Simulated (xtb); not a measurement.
# GFN2-xTB run of AlHBrCl (SMILES [Cl][AlH][Br])

What is the vertical ionisation energy of AlHBrCl at GFN2-xTB? 

Program for the calculation: xtb 6.7.1 later snapshot.

13 further runs of the same task are left out: 13 set aside as unsound or not needed.

## 1. The system as given

The species is AlHBrCl (4 atoms), meant as a singlet with charge 0. SMILES: `[Cl][AlH][Br]`. The shape comes from GFN2-xTB, which is rough for such elements, and wasn't checked as a minimum.

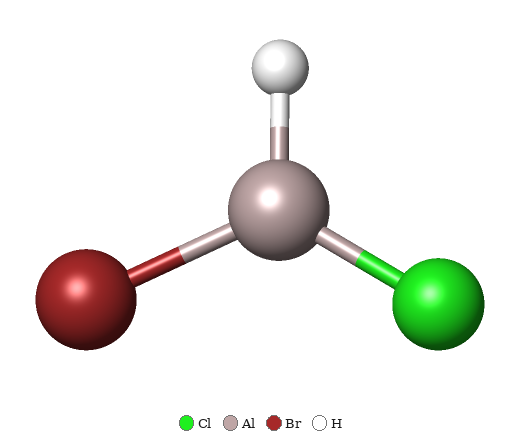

Viewed from a chosen angle; chlorine green, aluminium light grey, bromine red, hydrogen white.

## 2. Energy and gradient at GFN2-xTB

File start.xyz:

```xyz
4

Cl    -1.94557000     0.15077000    -0.57266000
Al    -0.00586000     0.13576000    -0.02680000
Br     1.12609000    -1.69264000     0.62854000
H      0.82534000     1.40611000    -0.02908000
```

Run with:

```sh
$ xtb start.xyz --grad --json --gfn2 > xtb.out 2> xtb.err
```

Standard output:

```text
* xtb version 6.7.1
[...]
          :  # basis functions                  31          :
[...]
          :  # electrons                        18          :
[...]
          :  Hamiltonian                  GFN2-xTB          :
[...]
          :  net charge                          0          :
          :  unpaired electrons                  0          :
[...]
   *** convergence criteria satisfied after 17 iterations ***
[...]
         ::                     SUMMARY                     ::
         :::::::::::::::::::::::::::::::::::::::::::::::::::::
         :: total energy             -10.357338946669 Eh    ::
         :: gradient norm              0.000054386523 Eh/a0 ::
         :: HOMO-LUMO gap              5.007590018359 eV    ::
         ::.................................................::
         :: SCC energy               -10.390523815606 Eh    ::
         :: -> isotropic ES            0.036506653893 Eh    ::
         :: -> anisotropic ES          0.000000117490 Eh    ::
         :: -> anisotropic XC         -0.017427463666 Eh    ::
         :: -> dispersion             -0.002531211181 Eh    ::
         :: repulsion energy           0.033184868937 Eh    ::
         :: add. restraining           0.000000000000 Eh    ::
         :: total charge               0.000000000000 e     ::
         :::::::::::::::::::::::::::::::::::::::::::::::::::::
[...]
         9        2.0000           -0.4433883             -12.0652 (HOMO)
        10                         -0.2593627              -7.0576 (LUMO)
[...]
     #   Z          covCN         q      C6AA      α(0)
     1  17          0.769    -0.125   102.866    15.515
     2  13          2.448     0.393    96.743    20.342
     3  35          0.793    -0.156   188.939    22.161
     4   1          0.886    -0.113     6.050     3.850
[...]
     #   Z sym  total        # sym  WBO       # sym  WBO       # sym  WBO
 ---------------------------------------------------------------------------
     1  17      1.516 --     2      1.421
     2  13      3.619 --     1      1.421     3      1.318     4      0.880
     3  35      1.423 --     2      1.318
     4   1      0.987 --     2      0.880
 ---------------------------------------------------------------------------
[...]
molecular dipole:
                 x           y           z       tot (Debye)
 q only:       -0.053       0.263      -0.064
   full:       -0.865       1.138      -0.453       3.811
molecular quadrupole (traceless):
[...]
          | TOTAL ENERGY              -10.357338946669 Eh   |
          | GRADIENT NORM               0.000054386523 Eh/α |
          | HOMO-LUMO GAP               5.007590018359 eV   |
           -------------------------------------------------
[...]
```

Standard error:

```text
normal termination of xtb
```

Wall time 0.022 s (1 thread of Arm Neoverse V2, shared host).

## 3. The doublet cation at the same level

File input.inp:

```
$chrg 1
$spin 1
$end
```

File geom.xyz:

```xyz
4
start
Cl    -1.945570     0.150770    -0.572660
Al    -0.005860     0.135760    -0.026800
Br     1.126090    -1.692640     0.628540
H      0.825340     1.406110    -0.029080
```

Run with:

```sh
$ xtb geom.xyz --grad -I input.inp --json -P 1 | tee geom.out
```

Standard output:

```text
* xtb version 6.7.1
[...]
          :  # basis functions                  31          :
[...]
          :  # electrons                        17          :
[...]
          :  Hamiltonian                  GFN2-xTB          :
[...]
          :  net charge                          1          :
          :  unpaired electrons                  1          :
[...]
   *** convergence criteria satisfied after 25 iterations ***
[...]
         ::                     SUMMARY                     ::
         :::::::::::::::::::::::::::::::::::::::::::::::::::::
         :: total energy              -9.800748293126 Eh    ::
         :: gradient norm              0.027459003414 Eh/a0 ::
         :: HOMO-LUMO gap              5.257745092659 eV    ::
         ::.................................................::
         :: SCC energy                -9.833933162063 Eh    ::
         :: -> isotropic ES            0.141644071155 Eh    ::
         :: -> anisotropic ES         -0.007602954587 Eh    ::
         :: -> anisotropic XC         -0.015414242203 Eh    ::
         :: -> dispersion             -0.002014339927 Eh    ::
         :: repulsion energy           0.033184868937 Eh    ::
         :: add. restraining           0.000000000000 Eh    ::
         :: total charge               1.000000000000 e     ::
         :::::::::::::::::::::::::::::::::::::::::::::::::::::
[...]
         9        1.2675           -0.6702777             -18.2392 (HOMO)
        10                         -0.4770592             -12.9814 (LUMO)
[...]
     #   Z          covCN         q      C6AA      α(0)
     1  17          0.769     0.189    93.556    14.796
     2  13          2.448     0.447    95.511    20.212
     3  35          0.793     0.198   179.262    21.586
     4   1          0.886     0.166     1.293     1.780
[...]
     #   Z sym  total        # sym  WBO       # sym  WBO       # sym  WBO
 ---------------------------------------------------------------------------
     1  17      1.692 --     2      1.521     3      0.126
     2  13      3.444 --     1      1.521     3      1.246     4      0.678
     3  35      1.429 --     2      1.246     1      0.126
     4   1      0.780 --     2      0.678
 ---------------------------------------------------------------------------
[...]
molecular dipole:
                 x           y           z       tot (Debye)
 q only:       -0.018      -0.024      -0.001
   full:       -0.713       0.430      -0.279       2.231
molecular quadrupole (traceless):
[...]
          | TOTAL ENERGY               -9.800748293126 Eh   |
          | GRADIENT NORM               0.027459003414 Eh/α |
          | HOMO-LUMO GAP               5.257745092659 eV   |
           -------------------------------------------------
[...]
```

Standard error:

```text
normal termination of xtb
```

Run time: 0.022 s. Hardware: 1 thread of Arm Neoverse V2, shared host.

## 4. Outcome

Level: GFN2-xTB.

| quantity | value |
| --- | --- |
| singlet AlHBrCl: total energy | -10.35734 Eh |
| singlet AlHBrCl: dipole moment | 3.81 D |
| singlet AlHBrCl: HOMO energy | -12.07 eV |
| singlet AlHBrCl: LUMO energy | -7.06 eV |
| singlet AlHBrCl: HOMO–LUMO gap | 5.01 eV |
| singlet AlHBrCl: dispersion energy | -6.65 kJ/mol |
| singlet AlHBrCl: largest force on an atom | 0.002 eV/Å |
| singlet AlHBrCl: mean polarisability (D4 model) | 61.9 bohr³ |
| doublet cation: total energy | -9.80075 Eh |
| doublet cation: HOMO energy (partly filled) | -18.24 eV |
| doublet cation: LUMO energy | -12.98 eV |
| doublet cation: dispersion energy | -5.29 kJ/mol |
| doublet cation: largest force on an atom | 1.164 eV/Å |
| doublet cation: mean polarisability (D4 model) | 58.4 bohr³ |
| vertical ionisation energy (to the doublet cation) | 15.146 eV |

**Reading.** Removing an electron at fixed nuclei costs 15.15 eV (1461 kJ/mol). xTB total energies overstate such differences by several eV unless an empirical shift is taken off; none is applied here.
